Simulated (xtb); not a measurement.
Energy and gradient calculation, with input and output: C2H3AlClF

The run: energy and gradient calculation of C2H3AlClF, SMILES C=[C](F)[AlH][Cl]. Method and program: GFN2-xTB, GBSA solvent thf (xtb 6.7.1 later snapshot).

The geometry was optimised with GFN2-xTB.

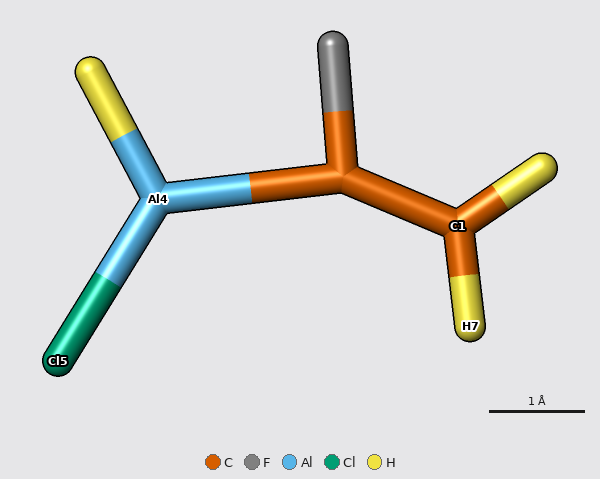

Fig. 1: The structure as given in the input (stick view, seen on its broad side; atoms are numbered from 1 in the order of the input). Sticks mark near contacts.

### The input (mol.coord)
```
$coord
     -0.413415384284      0.976175824198      2.909119985294  c
      0.413339795239      0.085491209878      0.721516331643  c
      2.921611074978     -0.714392064154      0.605713914726  f
     -0.176368139211     -0.786050478799     -2.874972634222  al
     -3.384405002899     -0.401056575429     -4.908941553940  cl
      0.772576731531      1.098082056498      4.565578317096  h
     -2.337685702468      1.610745856847      3.072845856731  h
      2.204384421637     -1.868976931777     -4.090879114590  h
$end
```

### File xtb.inp
```
$gbsa
   gbsagrid=vtight
$end
```

Launched with:
```bash
xtb mol.coord --gfn 2 --grad --gbsa thf -I xtb.inp > xtb.out
```

### Log
```
* xtb version 6.7.1
   ID    Z sym.   atoms
    1    6 c      1, 2
    2    9 f      3
    3   13 al     4
    4   17 cl     5
    5    1 h      6-8

           -------------------------------------------------
          |                Calculation Setup                |
           -------------------------------------------------

          program call               : xtb mol.coord --gfn 2 --grad --gbsa thf -I xtb.inp
          coordinate file            : mol.coord
          omp threads                :                     1

           -------------------------------------------------
          |                 G F N 2 - x T B                 |
           -------------------------------------------------

      * Hamiltonian:
        H0-scaling (s, p, d)           1.850000    2.230000    2.230000
        zeta-weighting                 0.500000
      * Dispersion:
        s8                             2.700000
        a1                             0.520000
        a2                             5.000000
        s9                             5.000000
      * Repulsion:
        kExp                           1.500000    1.000000
        rExp                           1.000000
      * Coulomb:
        alpha                          2.000000
        third order                    shell-resolved
        anisotropic                    true
        a3                             3.000000
        a5                             4.000000
        cn-shift                       1.200000
        cn-exp                         4.000000
        max-rad                        5.000000

      * Solvation model:               GBSA
        Solvent                        thf
        Parameter file                 internal GFN2-xTB/GBSA
        Dielectric constant                7.6000E+00
        Reference state                gsolv [1 M gas/solution]
        Free energy shift                  3.3994E-03 Eh       2.1331E+00 kcal/mol
        Temperature                        2.9815E+02 K
        Density                            8.8300E-01 kg/L
        Solvent mass                       7.2106E+01 g/mol
        Interaction kernel             Still
        Born radius scaling (c1)           1.5128E+00
        Born radii integrator          GBOBC
        Born offset                        6.0704E-04 a0       1.1471E-03 AA
        H-bond correction              true
        Ion screening                  false
        Surface tension                    1.0000E-05 Eh       1.5569E+01 dyn/cm
        Grid points                              2030 per atom

          ...................................................
          :                      SETUP                      :
          :.................................................:
          :  # basis functions                  35          :
          :  # atomic orbitals                  33          :
          :  # shells                           15          :
          :  # electrons                        28          :
          :  max. iterations                   250          :
          :  Hamiltonian                  GFN2-xTB          :
          :  restarted?                      false          :
          :  GBSA solvation                   true          :
          :  PC potential                    false          :
          :  electronic temp.          300.0000000     K    :
          :  accuracy                    1.0000000          :
          :  -> integral cutoff          0.2500000E+02      :
          :  -> integral neglect         0.1000000E-07      :
          :  -> SCF convergence          0.1000000E-05 Eh   :
          :  -> wf. convergence          0.1000000E-03 e    :
          :  Broyden damping             0.4000000          :
          :  net charge                          0          :
          :  unpaired electrons                  0          :
          ...................................................

 iter      E             dE          RMSdq      gap      omega  full diag
   1    -16.2809391 -0.162809E+02  0.196E+01    3.96       0.0  T
   2    -16.3126710 -0.317319E-01  0.119E+01    4.19       1.0  T
   3    -16.2950235  0.176475E-01  0.283E+00    4.13       1.0  T
   4    -16.3185145 -0.234909E-01  0.113E+00    4.35       1.0  T
   5    -16.3231632 -0.464870E-02  0.518E-01    4.26       1.0  T
   6    -16.3234006 -0.237448E-03  0.346E-01    4.30       1.0  T
   7    -16.3234899 -0.892602E-04  0.100E-01    4.29       1.0  T
   8    -16.3234953 -0.540322E-05  0.503E-02    4.29       1.0  T
   9    -16.3234959 -0.652602E-06  0.191E-02    4.29       1.9  T
  10    -16.3234968 -0.913953E-06  0.953E-03    4.29       3.7  T
  11    -16.3234970 -0.150716E-06  0.406E-03    4.29       8.7  T
  12    -16.3234970 -0.383167E-07  0.287E-03    4.29      12.3  T
  13    -16.3234970 -0.107454E-07  0.611E-04    4.29      57.9  T
  14    -16.3234970  0.289901E-09  0.452E-04    4.29      78.2  T

   *** convergence criteria satisfied after 14 iterations ***

         #    Occupation            Energy/Eh            Energy/eV
      -------------------------------------------------------------
         1        2.0000           -1.0595391             -28.8315
       ...           ...                  ...                  ...
         8        2.0000           -0.5023146             -13.6687
         9        2.0000           -0.4751225             -12.9287
        10        2.0000           -0.4602617             -12.5244
        11        2.0000           -0.4589191             -12.4878
        12        2.0000           -0.4403658             -11.9830
        13        2.0000           -0.4235457             -11.5253
        14        2.0000           -0.4113957             -11.1946 (HOMO)
        15                         -0.2536695              -6.9027 (LUMO)
        16                         -0.2432969              -6.6204
        17                         -0.1901939              -5.1754
        18                         -0.1193883              -3.2487
        19                         -0.1080645              -2.9406
       ...                                ...                  ...
        33                          1.1960931              32.5474
      -------------------------------------------------------------
                  HL-Gap            0.1577262 Eh            4.2919 eV
             Fermi-level           -0.3325326 Eh           -9.0487 eV

 SCC (total)                   0 d,  0 h,  0 min,  0.009 sec
 SCC setup                      ...        0 min,  0.001 sec (  8.158%)
 Dispersion                     ...        0 min,  0.000 sec (  0.445%)
 classical contributions        ...        0 min,  0.000 sec (  0.097%)
 integral evaluation            ...        0 min,  0.001 sec ( 11.183%)
 iterations                     ...        0 min,  0.005 sec ( 57.792%)
 molecular gradient             ...        0 min,  0.002 sec ( 21.324%)
 printout                       ...        0 min,  0.000 sec (  0.836%)

         :::::::::::::::::::::::::::::::::::::::::::::::::::::
         ::                     SUMMARY                     ::
         :::::::::::::::::::::::::::::::::::::::::::::::::::::
         :: total energy             -16.198529283803 Eh    ::
         :: w/o Gsasa/hb/shift       -16.191841090908 Eh    ::
         :: gradient norm              0.008121186827 Eh/a0 ::
         :: HOMO-LUMO gap              4.291948891104 eV    ::
         ::.................................................::
         :: SCC energy               -16.323493535550 Eh    ::
         :: -> isotropic ES            0.041240298807 Eh    ::
         :: -> anisotropic ES          0.001523382701 Eh    ::
         :: -> anisotropic XC         -0.004972622887 Eh    ::
         :: -> dispersion             -0.004284004090 Eh    ::
         :: -> Gsolv                  -0.008925733457 Eh    ::
         ::    -> Gelec               -0.002237540563 Eh    ::
         ::    -> Gsasa               -0.009002789003 Eh    ::
         ::    -> Ghb                 -0.001084768949 Eh    ::
         ::    -> Gshift               0.003399365057 Eh    ::
         :: repulsion energy           0.124964251747 Eh    ::
         :: add. restraining           0.000000000000 Eh    ::
         :: total charge              -0.000000000000 e     ::
         :::::::::::::::::::::::::::::::::::::::::::::::::::::

           -------------------------------------------------
          |                Property Printout                |
           -------------------------------------------------

    * Orbital Energies and Occupations

         #    Occupation            Energy/Eh            Energy/eV
      -------------------------------------------------------------
         1        2.0000           -1.0595391             -28.8315
         2        2.0000           -0.8158811             -22.2013
         3        2.0000           -0.6317118             -17.1898
         4        2.0000           -0.5736755             -15.6105
         5        2.0000           -0.5446822             -14.8216
         6        2.0000           -0.5219682             -14.2035
         7        2.0000           -0.5189568             -14.1215
         8        2.0000           -0.5023146             -13.6687
         9        2.0000           -0.4751225             -12.9287
        10        2.0000           -0.4602617             -12.5244
        11        2.0000           -0.4589191             -12.4878
        12        2.0000           -0.4403658             -11.9830
        13        2.0000           -0.4235457             -11.5253
        14        2.0000           -0.4113957             -11.1946 (HOMO)
        15                         -0.2536695              -6.9027 (LUMO)
        16                         -0.2432969              -6.6204
        17                         -0.1901939              -5.1754
        18                         -0.1193883              -3.2487
        19                         -0.1080645              -2.9406
        20                         -0.1006635              -2.7392
        21                         -0.0250715              -0.6822
        22                          0.0095864               0.2609
        23                          0.0134994               0.3673
        24                          0.0149634               0.4072
        25                          0.0165244               0.4497
       ...                                ...                  ...
        33                          1.1960931              32.5474
      -------------------------------------------------------------
                  HL-Gap            0.1577262 Eh            4.2919 eV
             Fermi-level           -0.3325326 Eh           -9.0487 eV

     #   Z          covCN         q      C6AA      α(0)
     1   6          2.837    -0.100    30.507     9.051
     2   6          2.600     0.044    27.020     8.500
     3   9          0.998    -0.236    11.605     4.025
     4  13          2.706     0.370    93.592    19.734
     5  17          0.769    -0.139   103.326    15.549
     6   1          0.926     0.086     1.918     2.166
     7   1          0.926     0.093     1.847     2.125
     8   1          0.885    -0.118     6.273     3.920

 Mol. C6AA /au·bohr⁶  :       1499.350186
 Mol. C8AA /au·bohr⁸  :      60960.869216
 Mol. α(0) /au        :         65.071888

Wiberg/Mayer (AO) data.
largest (>0.10) Wiberg bond orders for each atom

 ---------------------------------------------------------------------------
     #   Z sym  total        # sym  WBO       # sym  WBO       # sym  WBO
 ---------------------------------------------------------------------------
     1   6      3.985 --     2      1.886     7      0.961     6      0.958
     2   6      3.750 --     1      1.886     4      0.884     3      0.876
     3   9      1.150 --     2      0.876     4      0.166
     4  13      3.458 --     5      1.396     8      0.885     2      0.884
                             3      0.166
     5  17      1.493 --     4      1.396
     6   1      0.991 --     1      0.958
     7   1      0.991 --     1      0.961
     8   1      0.986 --     4      0.885
 ---------------------------------------------------------------------------

Topologies differ in total number of bonds
Writing topology from bond orders to xtbtopo.mol

molecular dipole:
                 x           y           z       tot (Debye)
 q only:       -0.637       0.306       0.380
   full:       -0.577       0.298       0.417       1.961
molecular quadrupole (traceless):
                xx          xy          yy          xz          yz          zz
 q only:       -3.327       0.909       1.988      -2.563       0.558       1.339
  q+dip:       -3.659       0.635       0.300      -1.715       1.486       3.358
   full:       -5.387       2.730       4.445      -2.023      -0.713       0.942

           -------------------------------------------------
          | TOTAL ENERGY              -16.198529283803 Eh   |
          | GRADIENT NORM               0.008121186827 Eh/α |
          | HOMO-LUMO GAP               4.291948891104 eV   |
           -------------------------------------------------

------------------------------------------------------------------------
------------------------------------------------------------------------
 total:
 *  cpu-time:     0 d,  0 h,  0 min,  0.020 sec
 * ratio c/w:     1.000 speedup
 SCF:
 *  cpu-time:     0 d,  0 h,  0 min,  0.009 sec
 * ratio c/w:     1.000 speedup
```

### Standard error
```
normal termination of xtb
```

### Key numbers

| quantity | value |
| --- | --- |
| outcome | converged |
| electrons treated | 28 |
| total energy | −16.198529 hartree |
| dispersion energy | −0.004284 hartree |
| solvation energy | −0.008926 hartree |
| basis functions | 35 |
| largest force | 0.288 eV/Å |
| HOMO | −11.19 eV |
| LUMO | −6.90 eV |
| dipole moment | 1.96 D |
| hardware | 1 thread of Arm Neoverse N1, 16 GiB of memory available, shared host |
| peak memory | 0.073 GiB |

### Remarks

Settings noted for this run: method = gfn2-xtb; task = gradient; x = {"surface_grid": "vtight"}; geo = {"prev": "A"}; sm = GBSA; solvent = thf.
